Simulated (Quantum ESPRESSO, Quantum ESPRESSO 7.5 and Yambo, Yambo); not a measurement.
**WSe2: G0W0 with Yambo, start to end**

Aim: the G0W0 gap of WSe2 on PBE, step by step.

Program: Quantum ESPRESSO 7.5 and Yambo 5.3.0. Level of theory: PBE and many-body steps on it, plane waves. Results are calculated unless marked as measured.

## 1. Starting point

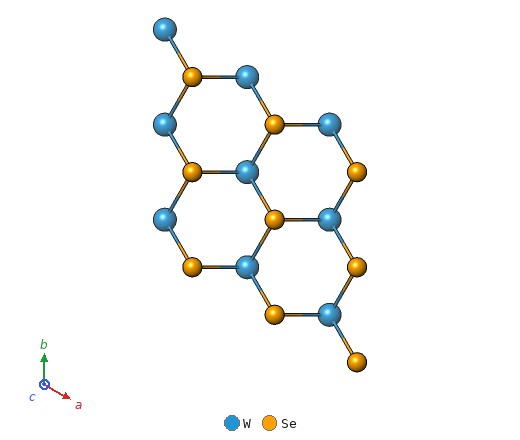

Start, viewed from above; tungsten blue, selenium orange. 3×3×1 cells are drawn.

The cell holds 3 atoms: 1 W and 2 Se. Its edges and angles: a = 3.320 Å, b = 3.320 Å, c = 16.000 Å, α = 90.0°, β = 90.0°, γ = 120.0°. It derives from  ([{'formula': 'WSe2', 'spacegroup': 194, 'source': 'prototype of the bulk crystal'}]). Vacuum lies along c.

The start is a generated structure, not a measured one. Spin-orbit coupling is left out unless a step names it.

## 2. Relaxation

This step: Quantum ESPRESSO 7.5; DFT, PBE, plane waves, norm-conserving pseudopotentials.

A relaxation at this level of theory: leftover forces would pass straight into the levels.

Input file pw.in:

```
&control
  calculation = 'vc-relax'
  prefix = 'x'
  outdir = 'o'
  pseudo_dir = 'pseudo'
  forc_conv_thr = 4e-4
  nstep = 60
/
&system
  ibrav = 0
  nat = 3
  ntyp = 2
  ecutwfc = 98.89999999999999
  nbnd = 28
  force_symmorphic = .true.
  occupations = 'smearing'
  smearing = 'fd'
  degauss = 0.002
/
&electrons
  conv_thr = 1e-9
  electron_maxstep = 80
  mixing_beta = 0.5
/
&ions
/
&cell
  press_conv_thr = 0.3
  cell_dofree = '2Dxy'
/
ATOMIC_SPECIES
  W 183.84 W.upf
  Se 78.971 Se.upf
CELL_PARAMETERS angstrom
  3.3200000000 -0.0000000000 0.0000000000
  -1.6600000000 2.8752043406 0.0000000000
  0.0000000000 0.0000000000 16.0000000000
ATOMIC_POSITIONS crystal
  W 0.3333333333 0.6666666667 0.5000000000
  Se 0.6666666667 0.3333333333 0.6043750000
  Se 0.6666666667 0.3333333333 0.3956250000
K_POINTS automatic
  9 9 1 0 0 0
```

The run is started by

```
$ OMP_NUM_THREADS=1 mpirun -n 8 pw.x -nk 8 -in pw.in > pw.out
```

The program printed:

```text
Program PWSCF v.7.5 starts

     This program is part of the open-source Quantum ESPRESSO suite
     for quantum simulation of materials; please cite
         "P. Giannozzi et al., J. Phys.:Condens. Matter 21 395502 (2009);
         "P. Giannozzi et al., J. Phys.:Condens. Matter 29 465901 (2017);
         "P. Giannozzi et al., J. Chem. Phys. 152 154105 (2020);
     in publications or presentations arising from this work. More details at
     Message from routine setup:
     using ibrav=0 with symmetry is DISCOURAGED, use correct ibrav instead

     G-vector sticks info

     bravais-lattice index     =            0
     lattice parameter (alat)  =       6.2739  a.u.
     unit-cell volume          =    1030.6789 (a.u.)^3
     number of atoms/cell      =            3
     number of atomic types    =            2
     number of electrons       =        46.00
     number of Kohn-Sham states=           28
     kinetic-energy cutoff     =      98.9000  Ry
     charge density cutoff     =     395.6000  Ry
     scf convergence threshold =      1.0E-09
     mixing beta               =       0.5000
     number of iterations used =            8  plain     mixing
     energy convergence thresh.=      1.0E-04
     force convergence thresh. =      4.0E-04
     press convergence thresh. =      3.0E-01
     Exchange-correlation= PBE
                           (   1   4   3   4   0   0   0)
     nstep                     =           60

     celldm(1)=   6.273891  celldm(2)=   0.000000  celldm(3)=   0.000000
     celldm(4)=   0.000000  celldm(5)=   0.000000  celldm(6)=   0.000000

     crystal axes: (cart. coord. in units of alat)
               a(1) = (   1.000000  -0.000000   0.000000 )
               a(2) = (  -0.500000   0.866025   0.000000 )
               a(3) = (   0.000000   0.000000   4.819277 )

     reciprocal axes: (cart. coord. in units 2 pi/alat)
               b(1) = (  1.000000  0.577350 -0.000000 )
               b(2) = (  0.000000  1.154701 -0.000000 )
               b(3) = ( -0.000000 -0.000000  0.207500 )
     Pseudo is Norm-conserving + core correction, Zval = 14.0
     Generated using ONCVPSP code by D. R. Hamann
     Using radial grid of 1396 points,  8 beta functions with:
     Pseudo is Norm-conserving + core correction, Zval = 16.0
     Generated using ONCVPSP code by D. R. Hamann
     Using radial grid of 1214 points,  6 beta functions with:
     W                14.00   183.84000     W ( 1.00)
     Se               16.00    78.97100     Se( 1.00)

     12 Sym. Ops. (no inversion) found

   Cartesian axes

     site n.     atom                  positions (alat units)
         1        W      tau(   1) = (  -0.0000000   0.5773503   2.4096386  )
         2        Se     tau(   2) = (   0.5000000   0.2886751   2.9126506  )
[...]
Se               16.00    78.97100     Se( 1.00)

     12 Sym. Ops. (no inversion) found

   Cartesian axes

     site n.     atom                  positions (alat units)
         1        W      tau(   1) = (  -0.0000000   0.5777426   2.4096386  )
         2        Se     tau(   2) = (   0.5003397   0.2888713   2.9152072  )
         3        Se     tau(   3) = (   0.5003397   0.2888713   1.9040699  )

     number of k points=    12  Fermi-Dirac smearing, width (Ry)=  0.0020
                       cart. coord. in units 2pi/alat
[...]
k(   11) = (   0.2220713   0.5128518   0.0000000), wk =   0.2962963
        k(   12) = (   0.3331070   0.5769582   0.0000000), wk =   0.0493827

     Dense  grid:   137099 G-vectors     FFT dimensions: (  40,  40, 192)

     Initial potential from superposition of free atoms

     starting charge      45.9993, renormalised to      46.0000
     Starting wfcs are   28 randomized atomic wfcs

     per-process dynamical memory:   112.9 Mb

     Self-consistent Calculation

[...]
total energy              =    -636.77200451 Ry
[...]
iteration # 11     ecut=    98.90 Ry     beta= 0.50

     total energy              =    -636.77200451 Ry
     estimated scf accuracy    <          9.8E-11 Ry

     iteration # 12     ecut=    98.90 Ry     beta= 0.50

     End of self-consistent calculation

[...]
4.6767   4.9522   5.3067   6.7915

          k = 0.0000 0.2564 0.0000 ( 17099 PWs)   bands (ev):

[...]
-45.4435 -45.4285 -45.4263 -36.1813 -36.1768 -36.1106 -11.9089 -11.0074
    -3.1777  -1.8464  -1.2166   0.0110   0.3937   0.5886   1.3477   4.0497
     4.5526   4.7201   5.8590   7.4476

          k = 0.0000 0.3846 0.0000 ( 17183 PWs)   bands (ev):

     [... further k-points ...]

     the Fermi energy is     2.8652 ev

!    total energy              =    -636.77200451 Ry
     estimated scf accuracy    <          1.9E-12 Ry
     smearing contrib. (-TS)   =      -0.00000000 Ry
     internal energy E=F+TS    =    -636.77200451 Ry

     The total energy is F=E-TS. E is the sum of the following terms:
     one-electron contribution =   -2080.88845178 Ry
     hartree contribution      =    1037.12924847 Ry
     xc contribution           =    -130.01992727 Ry
     ewald contribution        =     537.00712607 Ry

     convergence has been achieved in  12 iterations

     Forces acting on atoms (cartesian axes, Ry/au):

[...]
atom    2 type  2   force =    -0.00000000    0.00000000    0.00001390
     atom    3 type  2   force =     0.00000000    0.00000000   -0.00001390

     Total force =     0.000020     Total SCF correction =     0.000014
     SCF correction compared to forces is large: reduce conv_thr to get better values

     Computing stress (Cartesian axis) and pressure

          total   stress  (Ry/bohr**3)                   (kbar)     P=       -0.21
[...]
0.00000000  -0.00000200  -0.00000000            0.00       -0.29       -0.00
   0.00000000   0.00000000  -0.00000026            0.00        0.00       -0.04

     XML data file, charge density, pseudopotentials, collected wavefunctions

=------------------------------------------------------------------------------=
   JOB DONE.
=------------------------------------------------------------------------------=
```

Wall time 87 s (8 MPI ranks of Arm Neoverse V2, shared host); peak memory 1.4 GiB.

Step by step:

```tsv
step	energy less that of the first step (eV)	largest force (eV/Å)	volume (Å³)
1	0.0000	0.1595	152.73
2	-0.0010	0.0948	152.85
3	-0.0014	0.0253	152.97
4	-0.0015	0.0038	152.98
5	-0.0015	0.0010	152.96
6	-0.0015	0.0003	152.94
7	-0.0015	0.0004	152.94
```

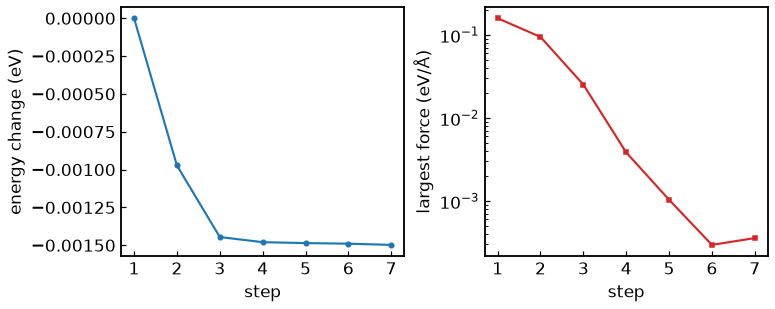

Energy and largest force along the relaxation.

```tsv
cell as run	before	after	change
a (Å)	3.320	3.322	+0.1 %
b (Å)	3.320	3.322	+0.1 %
```

The relaxed structure:

```
CELL_PARAMETERS angstrom
3.32226 0.00000 0.00000
-1.66113 2.87716 0.00000
0.00000 0.00000 16.00000
ATOMIC_POSITIONS crystal
W 0.33333 0.66667 0.50000
Se 0.66667 0.33333 0.60491
Se 0.66667 0.33333 0.39509
```

## 3. Ground state

The ground-state density comes first.

Input file pw.in:

```
&control
  calculation = 'scf'
  prefix = 'x'
  outdir = 'o'
  pseudo_dir = 'pseudo'
  tprnfor = .true.
  tstress = .true.
/
&system
  ibrav = 0
  nat = 3
  ntyp = 2
  ecutwfc = 104.0
  nbnd = 36
  force_symmorphic = .true.
/
&electrons
  conv_thr = 1e-10
  electron_maxstep = 80
  mixing_beta = 0.5
/
ATOMIC_SPECIES
  W 183.84 W.upf
  Se 78.971 Se.upf
CELL_PARAMETERS angstrom
  3.3222559207 -0.0000000002 0.0000000000
  -1.6611279602 2.8771580253 0.0000000000
  0.0000000000 0.0000000000 16.0000000000
ATOMIC_POSITIONS crystal
  W 0.3333333333 0.6666666667 0.5000000000
  Se 0.6666666667 0.3333333333 0.6049054918
  Se 0.6666666667 0.3333333333 0.3950945082
K_POINTS automatic
  12 12 1 0 0 0
```

The program printed:

```text
[banner, memory and clock lines left out]
Program PWSCF v.7.5 starts

     Message from routine setup:
     using ibrav=0 with symmetry is DISCOURAGED, use correct ibrav instead

     G-vector sticks info

     bravais-lattice index     =            0
     lattice parameter (alat)  =       6.2782  a.u.
     unit-cell volume          =    1032.0801 (a.u.)^3
     number of atoms/cell      =            3
     number of atomic types    =            2
     number of electrons       =        62.00
     number of Kohn-Sham states=           36
     kinetic-energy cutoff     =     104.0000  Ry
     charge density cutoff     =     416.0000  Ry
     scf convergence threshold =      1.0E-10
     mixing beta               =       0.5000
     number of iterations used =            8  plain     mixing
     Exchange-correlation= PBE
                           (   1   4   3   4   0   0   0)

     celldm(1)=   6.278154  celldm(2)=   0.000000  celldm(3)=   0.000000
     celldm(4)=   0.000000  celldm(5)=   0.000000  celldm(6)=   0.000000

     crystal axes: (cart. coord. in units of alat)
               a(1) = (   1.000000  -0.000000   0.000000 )
               a(2) = (  -0.500000   0.866025   0.000000 )
               a(3) = (   0.000000   0.000000   4.816005 )

     reciprocal axes: (cart. coord. in units 2 pi/alat)
               b(1) = (  1.000000  0.577350 -0.000000 )
               b(2) = (  0.000000  1.154701 -0.000000 )
               b(3) = ( -0.000000 -0.000000  0.207641 )
     Pseudo is Norm-conserving + core correction, Zval = 14.0
     Generated using ONCVPSP code by D. R. Hamann
     Using radial grid of 1396 points,  8 beta functions with:
     Pseudo is Norm-conserving + core correction, Zval = 24.0
     Generated using ONCVPSP code by D. R. Hamann
     Using radial grid of 1214 points,  6 beta functions with:
     W                14.00   183.84000     W ( 1.00)
     Se               24.00    78.97100     Se( 1.00)

     12 Sym. Ops. (no inversion) found

   Cartesian axes

     site n.     atom                  positions (alat units)
         1        W      tau(   1) = (  -0.0000000   0.5773503   2.4080023  )
         2        Se     tau(   2) = (   0.5000000   0.2886751   2.9132277  )
         3        Se     tau(   3) = (   0.5000000   0.2886751   1.9027770  )

     number of k points=    19
                       cart. coord. in units 2pi/alat
        k(    1) = (   0.0000000   0.0000000   0.0000000), wk =   0.0138889
        k(    2) = (   0.0000000   0.0962250   0.0000000), wk =   0.0833333
        k(    3) = (   0.0000000   0.1924501   0.0000000), wk =   0.0833333
        k(    4) = (   0.0000000   0.2886751   0.0000000), wk =   0.0833333
        k(    5) = (   0.0000000   0.3849002   0.0000000), wk =   0.0833333
        k(    6) = (   0.0000000   0.4811252   0.0000000), wk =   0.0833333
        k(    7) = (  -0.0000000  -0.5773503   0.0000000), wk =   0.0416667
        k(    8) = (   0.0833333   0.1443376   0.0000000), wk =   0.0833333
        k(    9) = (   0.0833333   0.2405626   0.0000000), wk =   0.1666667
        k(   10) = (   0.0833333   0.3367877   0.0000000), wk =   0.1666667
     [... 7 further rows ...]
        k(   18) = (   0.2500000   0.5292377   0.0000000), wk =   0.1666667
        k(   19) = (   0.3333333   0.5773503   0.0000000), wk =   0.0277778

     Dense  grid:   148031 G-vectors     FFT dimensions: (  45,  45, 200)

     Initial potential from superposition of free atoms

     starting charge      61.9993, renormalised to      62.0000
     Starting wfcs are   36 randomized atomic wfcs

     per-process dynamical memory:   126.6 Mb

     Self-consistent Calculation

     iteration #  1     ecut=   104.00 Ry     beta= 0.50

     Threshold (ethr) on eigenvalues was too large:
     Diagonalizing with lowered threshold

     total energy              =   -1504.86511594 Ry
     estimated scf accuracy    <       0.07276414 Ry

     iteration #  2     ecut=   104.00 Ry     beta= 0.50

     total energy              =   -1504.86793163 Ry
     estimated scf accuracy    <       0.03719403 Ry

     iteration #  3     ecut=   104.00 Ry     beta= 0.50

     total energy              =   -1504.87435312 Ry
     estimated scf accuracy    <       0.03833299 Ry

     iteration #  4     ecut=   104.00 Ry     beta= 0.50

     total energy              =   -1504.87933890 Ry
     estimated scf accuracy    <       0.00062106 Ry

     iteration #  5     ecut=   104.00 Ry     beta= 0.50

     total energy              =   -1504.87939127 Ry
     estimated scf accuracy    <       0.00006544 Ry

     iteration #  6     ecut=   104.00 Ry     beta= 0.50

     total energy              =   -1504.87940382 Ry
     estimated scf accuracy    <       0.00000539 Ry

     iteration #  7     ecut=   104.00 Ry     beta= 0.50

     total energy              =   -1504.87940460 Ry
     estimated scf accuracy    <       0.00000009 Ry

     iteration #  8     ecut=   104.00 Ry     beta= 0.50

     total energy              =   -1504.87940465 Ry
     estimated scf accuracy    <       0.00000005 Ry

     iteration #  9     ecut=   104.00 Ry     beta= 0.50

     total energy              =   -1504.87940466 Ry
     estimated scf accuracy    <          4.8E-09 Ry

     iteration # 10     ecut=   104.00 Ry     beta= 0.50

     End of self-consistent calculation

          k = 0.0000 0.0000 0.0000 ( 18441 PWs)   bands (ev):

  -205.5206-205.5206-145.0171-145.0171-145.0171-145.0171-144.9734-144.9734
   -71.7381 -45.2092 -45.2092 -45.2087 -45.2087 -45.1716 -45.1716 -45.1705
   -45.1705 -45.1573 -45.1552 -35.9525 -35.8447 -35.8447 -12.3191 -11.0921
    -3.7547   0.0315   0.0315   0.2174   1.1314   1.1314   2.0448   5.2558
     5.2558   5.4173   5.4173   6.3089

          k = 0.0000 0.0962 0.0000 ( 18457 PWs)   bands (ev):

  -205.5206-205.5206-145.0171-145.0171-145.0171-145.0171-144.9734-144.9734
   -71.7376 -45.2092 -45.2089 -45.2088 -45.2085 -45.1717 -45.1717 -45.1707
   -45.1706 -45.1571 -45.1551 -35.9497 -35.8588 -35.8480 -12.2189 -11.0416
    -3.6245  -0.2783  -0.0199   0.1286   0.9599   1.1739   2.0112   4.9843
     5.0231   5.2876   5.4326   6.5632

          k = 0.0000 0.1925 0.0000 ( 18451 PWs)   bands (ev):

  -205.5206-205.5206-145.0171-145.0171-145.0171-145.0171-144.9734-144.9734
   -71.7360 -45.2090 -45.2089 -45.2082 -45.2078 -45.1718 -45.1718 -45.1711
   -45.1706 -45.1568 -45.1547 -35.9419 -35.8971 -35.8569 -11.9319 -10.8973
    -3.2625  -1.0250  -0.5401   0.3972   0.5579   1.0395   1.8311   4.4408
     4.8413   4.9938   5.8299   6.9785

          k = 0.0000 0.2887 0.0000 ( 18472 PWs)   bands (ev):

     [... further k-points ...]

     highest occupied, lowest unoccupied level (ev):     2.3671    3.9104

!    total energy              =   -1504.87940466 Ry
     estimated scf accuracy    <          4.4E-11 Ry

     The total energy is the sum of the following terms:
     one-electron contribution =   -4347.46165653 Ry
     hartree contribution      =    2110.15751376 Ry
     xc contribution           =    -148.54710853 Ry
     ewald contribution        =     880.97184663 Ry

     convergence has been achieved in  10 iterations

     Forces acting on atoms (cartesian axes, Ry/au):

     atom    1 type  1   force =    -0.00000000   -0.00000000    0.00000000
     atom    2 type  2   force =    -0.00000000   -0.00000000   -0.00010351
     atom    3 type  2   force =    -0.00000000   -0.00000000    0.00010351

     Total force =     0.000146     Total SCF correction =     0.000004

     Computing stress (Cartesian axis) and pressure

          total   stress  (Ry/bohr**3)                   (kbar)     P=       -0.07
   0.00000012   0.00000000   0.00000000            0.02        0.00        0.00
   0.00000000   0.00000012   0.00000000            0.00        0.02        0.00
   0.00000000   0.00000000  -0.00000156            0.00        0.00       -0.23

     XML data file, charge density, pseudopotentials, collected wavefunctions
```

It took 37 s on 8 MPI ranks; peak memory 1.6 GiB.

Numbers from this step:

```
total energy               : -20474.9274 eV
gap                        : 1.543 eV
k of the valence top       : 0.3333, 0.3333, 0
k of the conduction bottom : 0.3333, 0.3333, 0
least direct gap           : 1.543 eV
pressure                   : -0.007000 GPa
```

The gap is direct, at (0.333, 0.333, 0.000).

With these pseudopotential files and this cutoff the stress is not reliable, so the pressure is no result.

(Part 1 of 3 ends here.)

[Paths, hosts, dates, memory and timing lines, banners, echoed tables and standing remarks are left out of the program output.]

[Logs are printed without paths, hosts, clocks, repeated set-up lines and the standing remarks that a program may print on its own settings, such as how far it seeks lower states.]

[Runs of the session that timed out or met a known fault of the program may be left out.]

[Hosts, paths, dates, database ids (printed as entryN), source tags and the programs' standing remarks are cut or masked in the printed files.]
